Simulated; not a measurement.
# Pulling apart: O, between Co atomic chains

Wanted: the geometry, energy and conductance at each step of a pull.

Calculated with an electronic-structure code; DFT PBE, plane waves, PAW; relaxation of a junction, electrodes held but for their tips, in the first sound run; inputs show where later runs differ.

In doubt: warnings of the run leave room for a lower electronic state, so energies may not be the lowest and differences between runs may mislead.

### 1. The structure

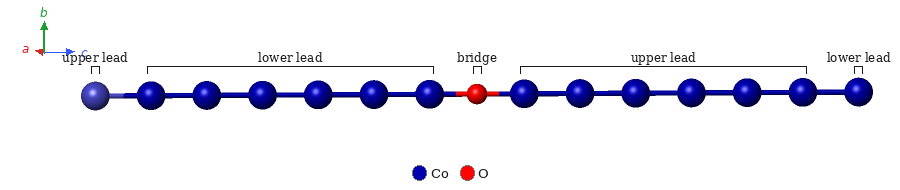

The cell as given, from the side, with the c axis across the page (cobalt blue, oxygen red). Some periodic images of atoms are drawn too.

The cell holds 13 atoms: 12 Co and 1 O. Cell: a = 7.000 Å, b = 7.000 Å, c = 27.298 Å, α = 90.0°, β = 90.0°, γ = 90.0°. Electrodes: Co atomic chain; the apex atoms were set 3.648 Å apart. Regions: lower lead, 6 atoms (6 Co); bridge, 1 atom (1 O); upper lead, 6 atoms (6 Co). Vacuum lies along a and b. The structure is stacked along c, and the current runs across the ab planes.

### 2. Relaxing the junction, displacement 0 Å

The bridge and the electrodes' tips relax, while 8 atoms stay at the lead's spacing, so that the ends still repeat as a lead. The cutoff is set under the files' recommended one to save time.

Input file input.yaml:

```yaml
crystal:
  lattice:
    - [7.0, 0.0, 0.0]
    - [0.0, 7.0, 0.0]
    - [0.0, 0.0, 27.298]
  atoms:
    - { symbol: Co, position: [0.5, 0.5, 0.0], spin: 2.0 }
    - { symbol: Co, position: [0.5, 0.5, 0.078760349], spin: 2.0 }
    - { symbol: Co, position: [0.5, 0.5, 0.157520697], spin: 2.0 }
    - { symbol: Co, position: [0.5, 0.5, 0.236281046], spin: 2.0 }
    - { symbol: Co, position: [0.5, 0.5, 0.315041395], spin: 2.0 }
    - { symbol: Co, position: [0.5, 0.5, 0.393801744], spin: 2.0 }
    - { symbol: O, position: [0.5, 0.5, 0.460619826], spin: 0.4 }
    - { symbol: Co, position: [0.5, 0.5, 0.527437908], spin: 2.0 }
    - { symbol: Co, position: [0.5, 0.5, 0.606198256], spin: 2.0 }
    - { symbol: Co, position: [0.5, 0.5, 0.684958605], spin: 2.0 }
    - { symbol: Co, position: [0.5, 0.5, 0.763718954], spin: 2.0 }
    - { symbol: Co, position: [0.5, 0.5, 0.842479303], spin: 2.0 }
    - { symbol: Co, position: [0.5, 0.5, 0.921239651], spin: 2.0 }
magnetization:
  spin_polarized: true
kpoints:
  mp_grid: { grid: [1, 1, 1] }
scf:
  occupations: { method: fermi_dirac, width: 0.1 }
hamiltonian:
  xc: pbe
relax:
  constraints: [{ sites: [0, 1, 2, 3, 9, 10, 11, 12] }]
  f_tol: 0.07
  max_steps: 30
basis:
  ecutwfc: "340 eV"
```

Launch:

```console
$ dft run input.yaml --threads 8 --pin off --max-ram 16384MiB --backend cpu --events-out ev --progress --plain --runs-dir out
```

Numbers of over 12 decimals in the logs are rounded to 6 here.

What it wrote:

```text
Warning: basis.ecutwfc = 340 eV is below the records' recommended 420 eV, and the density's cutoff is lower with it unless basis.ecutrho_ratio is high enough to keep the records' density cutoff: compare with a run at a higher cutoff
Engine: dft, aarch64-unknown-linux-gnu
Pseudopotentials: kind: paw
Pseudopotential: Co, paw, valence charge 17, recommended cutoff 420 eV (normal), Co.paw
Pseudopotential: O, paw, valence charge 6, recommended cutoff 420 eV (normal), O.paw
Functional definition: PBE
  parameter kappa = 0.804
  parameter beta = 0.066725
  exchange = pbe_x(kappa = kappa, mu = beta*pi^2/3)
  correlation = pbe_c(beta = beta)
Crystal: 13 atoms, lattice volume = 1337.602 Å³
Basis set: ecut = 340 eV, 19079 PW (Γ), exchange–correlation on 90×90×360 points (8 copies of the dense FFT grid, shifted against one another)
Bands: 141, of which v1, the nominal top of the filled ones, is band 105 counted from 1 (104 counted from 0)
Symmetry: 16 space group operations
Space group: P4/mmm (ITA 123), of the structure as read, at distance tolerance 1.1e-4 Å
Magnetic group: BNS 123.339 (UNI 999), of the structure as read, at distance tolerance 1.1e-4 Å
k-points: 1
Non-local potential: Co, projectors of the file, l = 0: 3, l = 1: 2, l = 2: 3, l = 3: 1
Non-local potential: O, projectors of the file, l = 0: 2, l = 1: 2, l = 2: 1
PAW form: soft (Blöchl's): semilocal exchange-correlation on the pseudo side does not see the compensation charge
PAW one-centre angular grid: Co, 590 points (default); XC on 64 Gauss nodes
PAW one-centre angular grid: O, 110 points (default); XC on 64 Gauss nodes
Initial density: superposition of atomic densities (neutral atoms: chi_scale 0, normalization atom)
Starting moments: Σ|m| = 24.4 μB on 13 of 13 sites
Initial wavefunctions: pseudopotential atomic-orbital guess
Functional: x = pbe(κ = 0.804, μ = 0.219515), c = pbe(β = 0.066725)
SCF iter   1: F=—  HF=-62027.040939 eV  |F-HF|=—  |Δ(HF+E_count)|=         —  Δρ=3.41e-2 (↑3.41e-2 ↓1.27e-2)  dr2=1.82e1  dr2_m=4.44e0  M=27.678 μB ∫|m|=27.854 μB  β_m=0.30  ethr=3.10e-3  ⟨swp⟩=7.0  Hψ=1197  notcnv=0  defer=4
Mixer restart at iter 1: flushing history
preconditioner: auto → LDOS  [metal: Δε(μ)=0.076 eV  Ē_g=4.181 eV  σ=0.100 eV  W_gap=0.19  n_scr=156 (ndim 8)  ℏωp=10.7 eV  f_vac=0.671  D(μ)=40.52/eV (n_scr^D=304)]
spin=Collinear: LDOS preconditioning applied to the charge; magnetization (m = ρ↑ − ρ↓) channel mixes plain (no charge-response kernel on spin).
SCF iter   2: F=—  HF=-62034.060332 eV  |F-HF|=—  |Δ(HF+E_count)|=    7.02e0  Δρ=2.00e-2 (↑2.00e-2 ↓1.11e-2)  dr2=5.73e0  dr2_m=2.41e0  M=27.806 μB ∫|m|=28.029 μB  β_m=0.54  ethr=3.10e-3  ⟨swp⟩=3.0  Hψ=513  notcnv=0  defer=20
SCF iter   3: F=—  HF=-62042.012448 eV  |F-HF|=—  |Δ(HF+E_count)|=    7.95e0  Δρ=4.37e-3 (↑4.37e-3 ↓2.57e-3)  dr2=2.30e-1  dr2_m=1.07e-1  M=27.921 μB ∫|m|=28.239 μB  β_m=0.61  ethr=2.73e-3  ⟨swp⟩=3.0  Hψ=476  notcnv=0  defer=20
SCF iter   4: F=—  HF=-62042.623086 eV  |F-HF|=—  |Δ(HF+E_count)|=         —  Δρ=1.74e-3 (↑1.74e-3 ↓1.66e-3)  dr2=5.14e-2  dr2_m=2.01e-2  M=27.876 μB ∫|m|=28.222 μB  β_m=0.61  ethr=1.09e-4  ⟨swp⟩=2.0  Hψ=489  notcnv=0  defer=23
SCF iter   5: F=—  HF=-62042.647754 eV  |F-HF|=—  |Δ(HF+E_count)|=   2.47e-2  Δρ=1.19e-3 (↑7.29e-4 ↓1.19e-3)  dr2=7.53e-3  dr2_m=7.85e-3  M=27.839 μB ∫|m|=28.169 μB  β_m=0.80  ethr=2.45e-5  ⟨swp⟩=1.5  Hψ=326  notcnv=0  defer=23
SCF iter   6: F=—  HF=-62042.686957 eV  |F-HF|=—  |Δ(HF+E_count)|=   3.92e-2  Δρ=2.41e-3 (↑2.95e-4 ↓2.41e-3)  dr2=1.20e-2  dr2_m=1.86e-2  M=27.817 μB ∫|m|=28.138 μB  β_m=0.53  ethr=3.59e-6  ⟨swp⟩=2.0  Hψ=479  notcnv=0  defer=23  recentre
SCF iter   7: F=-62042.739410 eV  HF=-62042.700440 eV  |F-HF|=3.90e-2  |Δ(HF+E_count)|=   1.35e-2  Δρ=2.89e-3 (↑3.93e-4 ↓2.89e-3)  dr2=1.80e-2  dr2_m=2.71e-2  M=27.824 μB ∫|m|=28.151 μB  β_m=0.23  ethr=3.59e-6  ⟨swp⟩=2.0  Hψ=379  notcnv=0  defer=23
SCF iter   8: F=-62042.843410 eV  HF=-62042.774698 eV  |F-HF|=6.87e-2  |Δ(HF+E_count)|=   7.43e-2  Δρ=3.90e-3 (↑2.94e-4 ↓3.90e-3)  dr2=3.28e-2  dr2_m=4.82e-2  M=27.826 μB ∫|m|=28.157 μB  β_m=0.95  ethr=3.59e-6  ⟨swp⟩=2.0  Hψ=489  notcnv=0  defer=23
SCF iter   9: F=-62042.710606 eV  HF=-62042.692584 eV  |F-HF|=1.80e-2  |Δ(HF+E_count)|=   8.21e-2  Δρ=2.61e-3 (↑5.27e-4 ↓2.61e-3)  dr2=2.36e-2  dr2_m=2.01e-2  M=27.802 μB ∫|m|=28.122 μB  β_m=0.95  ethr=3.59e-6  ⟨swp⟩=2.0  Hψ=514  notcnv=0  defer=23  recentre
SCF iter  10: F=-62042.721490 eV  HF=-62042.697249 eV  |F-HF|=2.42e-2  |Δ(HF+E_count)|=   4.66e-3  Δρ=2.75e-3 (↑5.25e-4 ↓2.75e-3)  dr2=2.26e-2  dr2_m=2.31e-2  M=27.815 μB ∫|m|=28.135 μB  β_m=0.40  ethr=3.59e-6  ⟨swp⟩=2.0  Hψ=530  notcnv=0  defer=23  recentre
SCF iter  11: F=-62043.023454 eV  HF=-62042.938956 eV  |F-HF|=8.45e-2  |Δ(HF+E_count)|=   2.42e-1  Δρ=4.34e-3 (↑2.23e-4 ↓4.34e-3)  dr2=4.25e-2  dr2_m=5.97e-2  M=27.833 μB ∫|m|=28.174 μB  β_m=0.98  ethr=3.59e-6  ⟨swp⟩=2.0  Hψ=514  notcnv=0  defer=23
SCF iter  12: F=-62042.797295 eV  HF=-62042.737494 eV  |F-HF|=5.98e-2  |Δ(HF+E_count)|=   2.01e-1  Δρ=3.72e-3 (↑2.72e-4 ↓3.72e-3)  dr2=2.94e-2  dr2_m=4.30e-2  M=27.821 μB ∫|m|=28.145 μB  β_m=0.98  ethr=3.59e-6  ⟨swp⟩=2.0  Hψ=576  notcnv=0  defer=20  recentre
SCF iter  13: F=-62043.250876 eV  HF=-62043.199975 eV  |F-HF|=5.09e-2  |Δ(HF+E_count)|=   4.62e-1  Δρ=4.73e-3 (↑1.12e-3 ↓4.73e-3)  dr2=8.73e-2  dr2_m=6.60e-2  M=27.828 μB ∫|m|=28.180 μB  β_m=0.99  ethr=3.59e-6  ⟨swp⟩=3.0  Hψ=562  notcnv=0  defer=20
SCF iter  14: F=-62043.250648 eV  HF=-62043.155684 eV  |F-HF|=9.50e-2  |Δ(HF+E_count)|=   4.43e-2  Δρ=5.14e-3 (↑7.51e-4 ↓5.14e-3)  dr2=7.04e-2  dr2_m=8.01e-2  M=27.821 μB ∫|m|=28.159 μB  β_m=0.47  ethr=3.59e-6  ⟨swp⟩=2.0  Hψ=553  notcnv=0  defer=20
SCF iter  15: F=-62043.456437 eV  HF=-62043.330969 eV  |F-HF|=1.25e-1  |Δ(HF+E_count)|=   1.75e-1  Δρ=5.39e-3 (↑3.77e-4 ↓5.39e-3)  dr2=6.05e-2  dr2_m=8.78e-2  M=27.854 μB ∫|m|=28.199 μB  β_m=0.67  ethr=3.59e-6  ⟨swp⟩=3.0  Hψ=588  notcnv=0  defer=20
SCF iter  16: F=-62043.446264 eV  HF=-62043.287442 eV  |F-HF|=1.59e-1  |Δ(HF+E_count)|=   4.35e-2  Δρ=6.16e-3 (↑2.16e-4 ↓6.16e-3)  dr2=8.34e-2  dr2_m=1.16e-1  M=27.867 μB ∫|m|=28.221 μB  β_m=0.83  ethr=3.59e-6  ⟨swp⟩=3.0  Hψ=738  notcnv=0  defer=20
SCF iter  17: F=-62043.463183 eV  HF=-62043.394388 eV  |F-HF|=6.88e-2  |Δ(HF+E_count)|=   1.07e-1  Δρ=3.99e-3 (↑2.90e-4 ↓3.99e-3)  dr2=3.44e-2  dr2_m=4.93e-2  M=27.858 μB ∫|m|=28.213 μB  β_m=0.92  ethr=3.59e-6  ⟨swp⟩=2.0  Hψ=515  notcnv=0  defer=20
[...]
relax step   2: F+E_penalty+E_count = -62043.72340824 eV  Δ(F+E_penalty+E_count) = -1.144e-1 eV  max|allowed force component| = 8.439e-1 eV/Å  Δτ_max = 0.0352 Å  (6 SCF iters, dr2 threshold 1.00e-4 eV, accepted)
SCF iter   1: F=—  HF=-62043.716916 eV  |F-HF|=—  |Δ(HF+E_count)|=         —  Δρ=3.80e-3 (↑3.66e-3 ↓3.80e-3)  dr2=8.69e-2  dr2_m=1.48e-1  M=27.890 μB ∫|m|=28.284 μB  β_m=0.30  ethr=2.85e-4  ⟨swp⟩=4.0  Hψ=700  notcnv=0  defer=23
preconditioner: auto → LDOS  [metal: Δε(μ)=0.288 eV  Ē_g=4.688 eV  σ=0.100 eV  W_gap=0.45  n_scr=156 (ndim 8)  ℏωp=10.8 eV  f_vac=0.698  D(μ)=14.18/eV (n_scr^D=68)]
spin=Collinear: LDOS preconditioning applied to the charge; magnetization (m = ρ↑ − ρ↓) channel mixes plain (no charge-response kernel on spin).
SCF iter   2: F=—  HF=-62043.747102 eV  |F-HF|=—  |Δ(HF+E_count)|=   3.02e-2  Δρ=2.64e-3 (↑2.52e-3 ↓2.64e-3)  dr2=1.91e-2  dr2_m=7.28e-2  M=27.887 μB ∫|m|=28.276 μB  β_m=0.56  ethr=4.14e-5  ⟨swp⟩=2.0  Hψ=329  notcnv=0  defer=23
SCF iter   3: F=—  HF=-62043.791720 eV  |F-HF|=—  |Δ(HF+E_count)|=   4.46e-2  Δρ=5.85e-4 (↑5.19e-4 ↓5.85e-4)  dr2=4.57e-3  dr2_m=2.49e-3  M=27.884 μB ∫|m|=28.276 μB  β_m=0.55  ethr=9.11e-6  ⟨swp⟩=2.0  Hψ=481  notcnv=0  defer=23
SCF iter   4: F=—  HF=-62043.791147 eV  |F-HF|=—  |Δ(HF+E_count)|=   5.73e-4  Δρ=1.68e-4 (↑9.68e-5 ↓1.68e-4)  dr2=2.87e-4  dr2_m=1.52e-4  M=27.882 μB ∫|m|=28.275 μB  β_m=0.61  ethr=2.18e-6  ⟨swp⟩=2.0  Hψ=394  notcnv=0  defer=23
SCF iter   5: F=—  HF=-62043.791288 eV  |F-HF|=—  |Δ(HF+E_count)|=   1.41e-4  Δρ=6.76e-5 (↑4.99e-5 ↓6.76e-5)  dr2=3.18e-5  dr2_m=3.66e-5  M=27.882 μB ∫|m|=28.277 μB  β_m=0.81  ethr=1.37e-7  ⟨swp⟩=2.0  Hψ=396  notcnv=0  defer=23
SCF iter   6: F=-62043.791336 eV  HF=-62043.791354 eV  |F-HF|=1.80e-5  |Δ(HF+E_count)|=   6.64e-5  Δρ=3.30e-5 (↑2.13e-5 ↓3.30e-5)  dr2=3.07e-5  dr2_m=3.42e-6  M=27.882 μB ∫|m|=28.278 μB  ethr=1.51e-8  ⟨swp⟩=2.0  Hψ=915  notcnv=0
SCF 3 converged in 6 iterations: F = -62043.791336 eV  dr2 = 3.07e-5
  greatest PAW one-centre occupation: 1.003 electrons in one spin orbital (limit 2), on the Co atom at site 11 (counted from 0), in its partial waves of l = 1
relax step   3: F+E_penalty+E_count = -62043.79133635 eV  Δ(F+E_penalty+E_count) = -6.793e-2 eV  max|allowed force component| = 2.822e-1 eV/Å  Δτ_max = 0.0640 Å  (6 SCF iters, dr2 threshold 4.45e-5 eV, accepted)
[...]
relax step   4: F+E_penalty+E_count = -62043.79597353 eV  Δ(F+E_penalty+E_count) = -4.637e-3 eV  max|allowed force component| = 6.542e-2 eV/Å  Δτ_max = 0.0123 Å  (7 SCF iters, dr2 threshold 8.90e-6 eV, accepted)
iter 1 solved again at ethr=1.04e-10 eV; its pass at ethr=3.10e-3 eV (dr2=2.18e-7 eV) is discarded
SCF iter   1: F=—  HF=-62043.795975 eV  |F-HF|=—  |Δ(HF+E_count)|=         —  Δρ=3.33e-6 (↑2.54e-6 ↓3.33e-6)  dr2=2.18e-7  dr2_m=5.48e-8  M=27.879 μB ∫|m|=28.294 μB  β_m=0.65  ethr=1.04e-10  ⟨swp⟩=1.0  Hψ=668  notcnv=0  defer=20
preconditioner: auto → LDOS  [metal: Δε(μ)=0.033 eV  Ē_g=4.673 eV  σ=0.100 eV  W_gap=0.08  n_scr=66 (ndim 8)  ℏωp=10.8 eV  f_vac=0.698  D(μ)=13.91/eV (n_scr^D=66)]
spin=Collinear: LDOS preconditioning applied to the charge; magnetization (m = ρ↑ − ρ↓) channel mixes plain (no charge-response kernel on spin).
SCF iter   2: F=—  HF=-62043.795975 eV  |F-HF|=—  |Δ(HF+E_count)|=   1.04e-7  Δρ=2.32e-6 (↑2.32e-6 ↓2.02e-6)  dr2=7.12e-8  dr2_m=2.43e-8  M=27.879 μB ∫|m|=28.294 μB  β_m=0.46  ethr=1.04e-10  ⟨swp⟩=2.5  Hψ=500  notcnv=0  defer=20
SCF iter   3: F=—  HF=-62043.795975 eV  |F-HF|=—  |Δ(HF+E_count)|=   4.38e-9  Δρ=1.56e-6 (↑9.08e-7 ↓1.56e-6)  dr2=1.83e-8  dr2_m=1.51e-8  M=27.879 μB ∫|m|=28.294 μB  β_m=0.72  ethr=3.39e-11  ⟨swp⟩=2.0  Hψ=499  notcnv=0  defer=20
SCF iter   4: F=-62043.795975 eV  HF=-62043.795975 eV  |F-HF|=2.24e-8  |Δ(HF+E_count)|=   4.83e-8  Δρ=2.04e-6 (↑5.34e-7 ↓2.04e-6)  dr2=3.88e-8  dr2_m=1.69e-8  M=27.879 μB ∫|m|=28.294 μB  ethr=8.71e-12  ⟨swp⟩=1.0  Hψ=726  notcnv=0
SCF 5 converged in 4 iterations: F = -62043.795975 eV  dr2 = 3.88e-8
relax step   5: F+E_penalty+E_count = -62043.79597486 eV  Δ(F+E_penalty+E_count) = -1.328e-6 eV  max|allowed force component| = 6.551e-2 eV/Å  Δτ_max = 0.0000 Å  (4 SCF iters, accepted)
WARN: an SCF from ferrimagnetic starting moments (2.10, 2.08, 2.12, 2.09, -2.14, -2.26, 0.40, 2.26, 2.14, 2.09, 2.12, 2.08, 2.10 Bohr magnetons, atom by atom) was not made, by what the run has read of turns of its moments that order reads lower: the deck asks for what bars it, or types moments that do (magnetization.spin_polarized, in the input reference, names some of the keys), or the run goes by scf.lower_state_search: light, the default, which as a rule tries one only behind a close that has lost an order of both signs, or on which an open d or half-filled 4f shell of a PAW file has lost a moment that was set nearer to Hund's than to what is left; [rest of the remark cut]
SCF converged after 4 iterations
Magnetization: 27.8793 μB (118.9397 up, 91.0603 down)
Absolute magnetization: 28.2941 μB (∫|ρ↑−ρ↓|, with the PAW one-centre terms)
Spin contamination: 0.1689 ħ² per cell (⟨S²⟩ above its minimum at these occupations)
Per-site moments (μB) at R_I (Å): [(2.036328, 0.886875), (2.027543, 0.886875), (2.059416, 0.886875), (2.033140, 0.886875), (2.076168, 0.875362), (2.011697, 0.719006), (0.271724, 0.719006), (2.011697, 0.719006), (2.076168, 0.875362), (2.033140, 0.886875), (2.059416, 0.886875), (2.027543, 0.886875), (2.036328, 0.886875)]
Free energy (F): -62043.795975 eV
Harris-Foulkes:  -62043.795975 eV  (|F-HF|=2.24e-8)
Internal energy: -62043.323113 eV  (E = F + TS)
E sigma→0 (E₀):  -62043.559544 eV
Entropy (-TS):   -0.472862 eV (-36.374 meV/atom)
Fermi energy:    -2.272132 eV
--- Per-component energies (eV) ---
  E_band       = -7185.052100
  E_kinetic    = 5580.405371
  E_local      = -84610.355058  (includes V_loc(G=0)·N_el)
  E_nonlocal   = 5673.931100
  E_hartree    = 37403.131639
  E_xc         = -1926.380625
  E_vxc        = -2479.092213  (∫ρ·V_xc dr)
  E_paw        = -18478.123729  (= ΣΔE_a)
  E_vpaw       = -6156.219129  (= ΣTr[D̂ρ^β])
  E_aug_tail   = 0.011280  (compensation charges beyond the density's cutoff)
  E_ewald      = -5685.943092
  E_smearing   = -0.472862  (= −TS)
  E_closure    = -0.000000  (closes the sum)
  Σ components = -62043.795975   (vs F -62043.795975, Δ=0.00e0)
--- Forces (eV/Å), atoms counted from 1 ---
  atom   1  Co     0.00000000     0.00000000     0.08930929
  atom   2  Co     0.00000000     0.00000000     0.05263607
  atom   3  Co     0.00000000     0.00000000     0.26783902
  atom   4  Co    -0.00000000    -0.00000000    -0.01806602
  atom   5  Co     0.00000000    -0.00000000     0.04169700
  atom   6  Co    -0.00000000     0.00000000    -0.06551163
  atom   7  O     -0.00000000    -0.00000000     0.00000000
  atom   8  Co    -0.00000000    -0.00000000     0.06551163
  atom   9  Co     0.00000000    -0.00000000    -0.04169700
  atom  10  Co    -0.00000000     0.00000000     0.01806602
  atom  11  Co     0.00000000     0.00000000    -0.26783902
  atom  12  Co     0.00000000     0.00000000    -0.05263607
  atom  13  Co     0.00000000    -0.00000000    -0.08930929
  max |Σ_I F_I| component: 2.39e-24 eV/Å
--- Relaxed structure (5 steps of the walk, 5 accepted, 0 SCFs on fresh bases) ---
  F+E_penalty+E_count = -62043.79597486 eV   max|allowed force component| = 6.551e-2 eV/Å
  atoms:
    - { symbol: Co, position: [0.5, 0.5, 1.9230767138978833e-10] }
    - { symbol: Co, position: [0.5, 0.5, 0.078760] }
    - { symbol: Co, position: [0.5, 0.5, 0.157521] }
    - { symbol: Co, position: [0.5, 0.5, 0.236281] }
    - { symbol: Co, position: [0.5, 0.5, 0.319029] }
    - { symbol: Co, position: [0.5, 0.5, 0.396767] }
    - { symbol: O, position: [0.5, 0.5, 0.460620] }
    - { symbol: Co, position: [0.5, 0.5, 0.524472] }
    - { symbol: Co, position: [0.5, 0.5, 0.602210] }
    - { symbol: Co, position: [0.5, 0.5, 0.684959] }
    - { symbol: Co, position: [0.5, 0.5, 0.763719] }
    - { symbol: Co, position: [0.5, 0.5, 0.842479] }
    - { symbol: Co, position: [0.5, 0.5, 0.921240] }
```

The job ended after 20 s (8 threads of Arm Neoverse V2, shared host; peak memory 1.2 GiB; 2.3 min of CPU time).

The steps of the relaxation:

| step | energy less that of the first step (eV) | largest force component (eV/Å) |
| --- | --- | --- |
| 1 | 0.0000 | 1.4590 |
| 2 | -0.1144 | 0.8439 |
| 3 | -0.1823 | 0.2822 |
| 4 | -0.1870 | 0.0654 |
| 5 | -0.1870 | 0.0655 |

The run keeps the 16 symmetry operations that it works with, so distortions that break them were not tested.

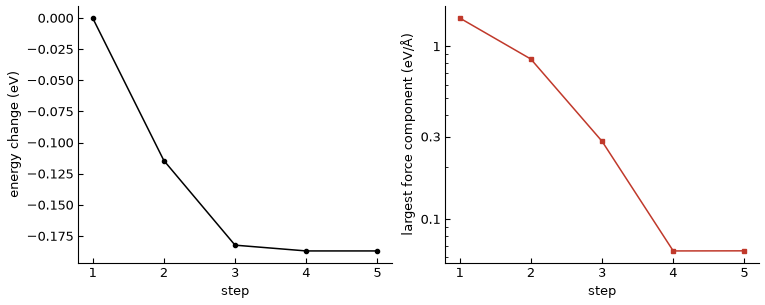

Energy and largest force along the relaxation.

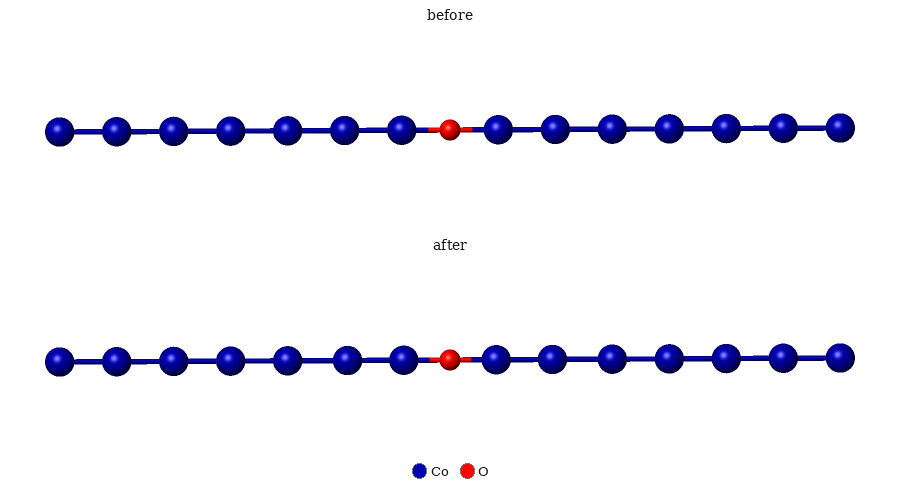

The structure before and after the relaxation, drawn at the same scale.

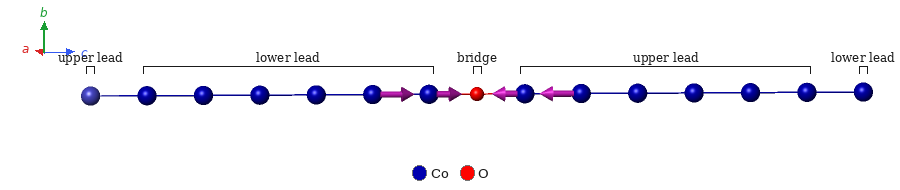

Displacements in the relaxation, exaggerated; the longest in the cell stands for 0.11 Å. Some periodic images of atoms are drawn too.

The atoms that moved most (Å):

| atom | dx | dy | dz | length |
| --- | --- | --- | --- | --- |
| Co5 | 0.000 | 0.000 | 0.109 | 0.109 |
| Co9 | 0.000 | 0.000 | -0.109 | 0.109 |
| Co8 | 0.000 | 0.000 | -0.081 | 0.081 |
| Co6 | 0.000 | 0.000 | 0.081 | 0.081 |

Final coordinates:

```cif
data_structure
_symmetry_space_group_name_H-M 'P 1'
_symmetry_Int_Tables_number 1
_cell_length_a 7.0000
_cell_length_b 7.0000
_cell_length_c 27.2980
_cell_angle_alpha 90.000
_cell_angle_beta 90.000
_cell_angle_gamma 90.000
_cell_volume 1337.60
loop_
_atom_site_label
_atom_site_type_symbol
_atom_site_fract_x
_atom_site_fract_y
_atom_site_fract_z
_atom_site_occupancy
Co1 Co 0.50000 0.50000 0.00000 1
Co2 Co 0.50000 0.50000 0.07876 1
Co3 Co 0.50000 0.50000 0.15752 1
Co4 Co 0.50000 0.50000 0.23628 1
Co5 Co 0.50000 0.50000 0.31903 1
Co6 Co 0.50000 0.50000 0.39677 1
O7 O 0.50000 0.50000 0.46062 1
Co8 Co 0.50000 0.50000 0.52447 1
Co9 Co 0.50000 0.50000 0.60221 1
Co10 Co 0.50000 0.50000 0.68496 1
Co11 Co 0.50000 0.50000 0.76372 1
Co12 Co 0.50000 0.50000 0.84248 1
Co13 Co 0.50000 0.50000 0.92124 1
```

This step gave:

| Quantity | Value |
| --- | --- |
| energy at zero smearing | -62043.5595 eV |
| total moment | 27.88 μB |
| absolute moment | 28.29 μB |

[end of part 1 of 5]

[Logs are printed without paths, hosts, clocks, repeated set-up lines and the standing remarks that a program may print on its own settings, such as how far it seeks lower states.]

[Hosts, paths, dates, database ids (printed as entryN), source tags and the programs' standing remarks are cut or masked in the printed files.]
